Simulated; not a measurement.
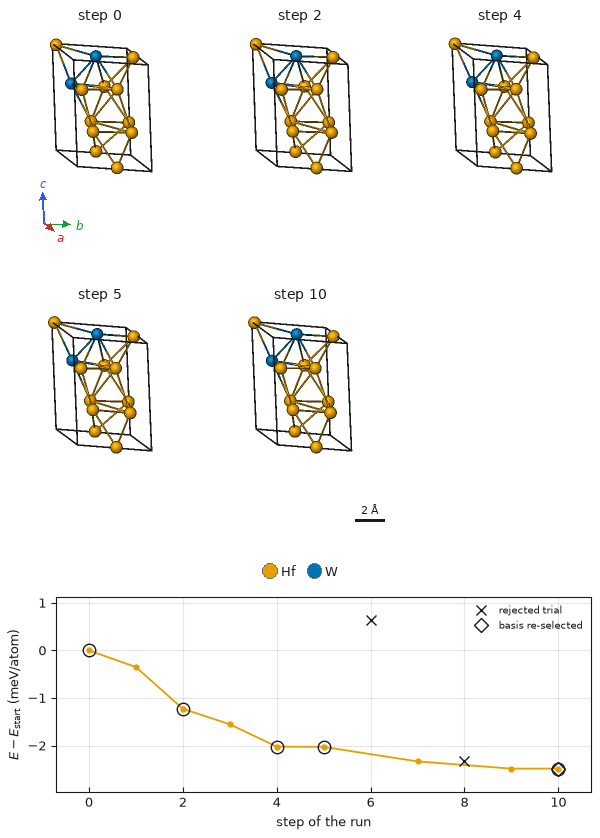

Frames of a relaxation of crystalline Hf5W (a generated structure, set up in P1) (coarse preliminary run), marked on the history of the run. A ball-and-stick model of the cell of the calculation, seen slightly off an axis.

Case: elements placed on the bcc lattice at random, relaxed further on a centred mesh.

Theory: DFT PBE, scalar-relativistic, plane waves, PAW. Set-up: plane-wave cutoff 420 eV; k-point mesh 4 × 4 × 3; occupations gaussian; smearing width 0.1 eV; no spin polarisation; cell and atoms relaxed; force threshold 0.04 eV/Å; at most 25 steps.

**Describe the path.**

The atom that moves furthest relative to the cell is a W atom (0.15 Å roughly along [3 2 2]). By element the largest moves are W 0.15 Å, Hf 0.12 Å. The drawn cell changes at constant volume: a 5.977 → 5.963 Å (−0.2 %), b 6.159 → 6.123 Å (−0.6 %), c 7.418 → 7.475 Å (+0.8 %), α 96.7° → 98.0°, β 98.4° → 97.4°, γ 107.2° → 107.1°. Among the contacts that change: Hf–W 3.256 → 3.495 Å, Hf–W 3.425 → 3.225 Å, Hf–W 3.210 → 3.017 Å, Hf–W 3.055 → 3.237 Å. The space group stays P1 (No. 1). Over 7 accepted moves (10 points after the start) the energy falls by 2.5 meV per atom. The largest force component goes from 0.15 to 0.035 eV/Å. Pressure: −0.13 GPa at the start and 0.04 GPa at the end. The line search rejected the trial steps at points 6, 8 of the run, counted from 0. The SCF was repeated once at an unchanged geometry on a basis and grid sized afresh for the cell, which shifted the energy by less than 0.05 meV per atom at most. The run took 3.7 min on 4 threads of Intel(R) Xeon(R) 6975P-C (Granite Rapids), with other jobs on the host, peak memory 1.8 GiB. Energy changes below include the shifts from bases selected anew. From step 0 to 2: a W atom moves most (0.05 Å), energy −1.2 meV per atom. From step 2 to 4: Hf and W atoms move most (0.09 Å), energy −0.8 meV per atom. From step 4 to 5: a W atom moves most (0.05 Å), energy 0.0 meV per atom. From step 5 to 10: a Hf atom moves most (0.04 Å), energy −0.5 meV per atom.
